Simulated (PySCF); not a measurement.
C4H2F3S (doublet)

The calculation's input:

```
{"job": {"kind": "epr", "basis": "pcH-1"}, "charge": 0, "multiplicity": 2}
C      2.339487     0.603095     1.391380
C      1.743459     0.218647     0.429166
C      1.013545    -0.233576    -0.746201
S     -0.475137     0.770913    -1.063987
C     -1.525880     0.135343     0.296294
F     -1.575781    -1.198888     0.289619
F     -1.086440     0.506276     1.494418
F     -2.764311     0.589198     0.153458
H      1.627641    -0.111139    -1.639022
H      0.712300    -1.275216    -0.627653
```

Launched as:

```sh
OMP_NUM_THREADS=1 python probes_run.py task.json out
```

Geometry: GFN2-xTB.

All numbers below come from UKS B3LYP, pcH-1 on C F H S, non-relativistic, mean-field spin-orbit, GIAO in PySCF.

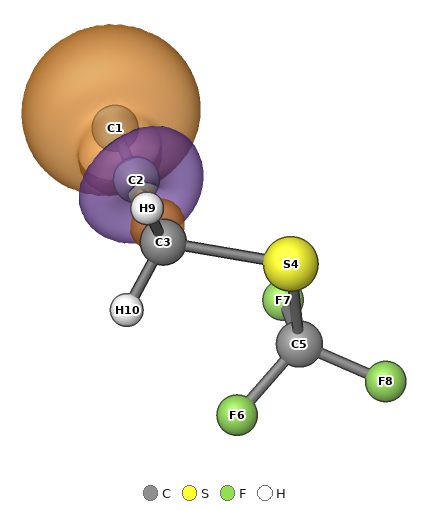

Figure 1. Isosurfaces of the spin density (α minus β) at +0.02 (orange) and −0.02 e/Å³ (purple), seen at an oblique angle.

### Describe the spin distribution.

The unpaired spin (1 electron) lies mostly on C1 (about 1.0), in electrons by Hirshfeld's partition.

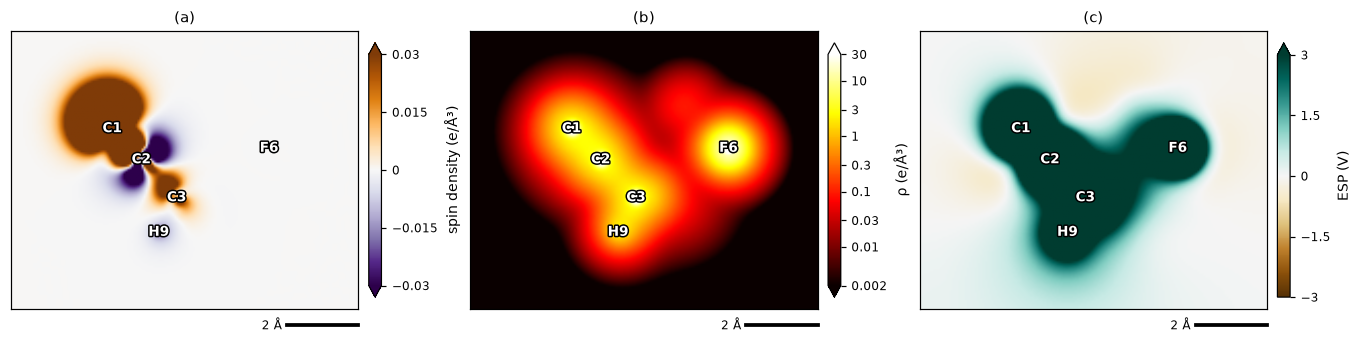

Figure 2. (a) spin density; (b) total electron density; (c) electrostatic potential on the plane of atoms C2, C3 and H9.

### What does the map show?

- Atoms in the plane: C, F and H.
- C–C (1.20 Å): the density is about 2.7 e/Å³ at the midpoint.
- C–H (1.09 Å): ρ at the midpoint is about 2 e/Å³.
- In this plane, outside the dense part of the molecule, the potential is most negative (−0.6 V) near C1.

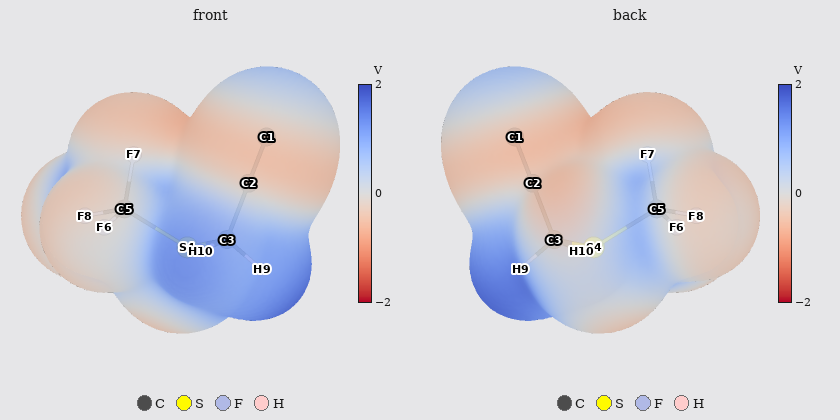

Figure 3. The molecular electrostatic potential painted on the density surface at 0.002 e/bohr³, seen from the front and from behind; the colour scale runs from red (negative) to blue (positive).

### Where is the surface potential most negative and most positive?

The most negative region (about −0.6 V) lies over C1 and F7, the most positive (about +1.6 V) over S4 and H9.

Cost: the PySCF run behind this (10 atoms in its input) took 75 s of wall time on one thread of Arm Neoverse V1, with a peak memory of 0.89 GiB. The host was shared with other jobs, which can slow a run.
